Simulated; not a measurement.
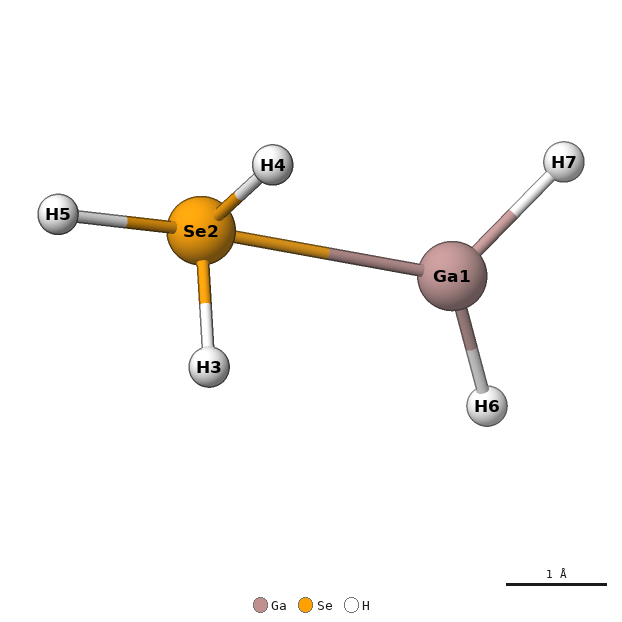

The atoms are numbered. The geometry was computed by an optimisation with PBE-D4/def2-SVP. No frequency run is at hand to confirm it as a minimum.

Give the bond lengths.

| bond | length (Å) |
| --- | --- |
| Ga1–Se2 | 2.847 |
| Ga1–H6 | 1.623 |
| Ga1–H7 | 1.623 |
| Se2–H3 | 1.479 |
| Se2–H4 | 1.480 |
| Se2–H5 | 1.784 |

The run behind this (7 atoms in its input) took 30 s of wall time on 2 threads of Arm Neoverse V1. The host was shared, and the program was a development build.
